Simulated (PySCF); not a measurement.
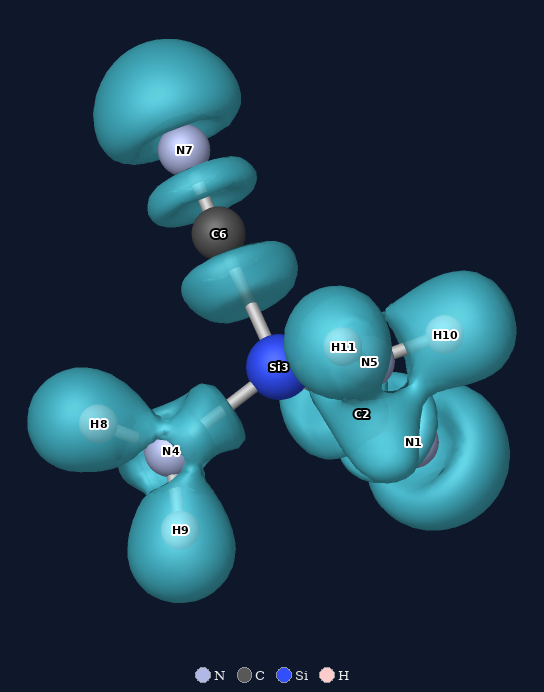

The picture shows: C2H4N4Si. Isosurface of the electron localisation function at 0.8 (cyan), seen across its widest extent. Only the valence region is drawn (cores and ρ < 0.01 e/Å³ removed).

Geometry: GFN2-xTB.

Method: PySCF 2.14.0, PBE0/def2-SVPD, SCF density, gas phase.

```yaml
atoms:
  - { symbol: N, position_ang: [2.6404, -1.5268, 0.3521] }
  - { symbol: C, position_ang: [1.6547, -0.9573, 0.2396] }
  - { symbol: Si, position_ang: [0.0427, -0.0302, 0.0565] }
  - { symbol: N, position_ang: [0.3648, 1.6375, -0.1301] }
  - { symbol: N, position_ang: [-0.7529, -0.7994, -1.2577] }
  - { symbol: C, position_ang: [-0.8440, -0.1575, 1.7029] }
  - { symbol: N, position_ang: [-1.4256, -0.2630, 2.6830] }
  - { symbol: H, position_ang: [-0.2484, 2.3438, 0.2374] }
  - { symbol: H, position_ang: [0.9044, 1.9795, -0.9063] }
  - { symbol: H, position_ang: [-0.7229, -1.7996, -1.3690] }
  - { symbol: H, position_ang: [-1.6079, -0.4244, -1.6345] }
```

Question: What do the ELF domains correspond to?

Answer: At this value the surface marks out two regions between bonded C–N atoms (shared pairs), two regions between bonded C–Si atoms (shared pairs), two lobes on N, pointing away from the bonds (lone pairs) and two joined regions spread over several atoms (H, N), in which their bonds and any lone pairs are merged.

Values along some short contacts:
C–N (1.14 Å): the ELF peaks at about 0.85 between the atoms (a multiple bond). Si–N (1.71 Å): the ELF peaks at about 0.90 between the atoms (a polar covalent bond).

The TDDFT PBE0/def2-SVPD run behind this (11 atoms in its input) took 34 s of wall time on one thread of Arm Neoverse V1, with a peak memory of 0.66 GiB. The host was shared, so the time is rough.
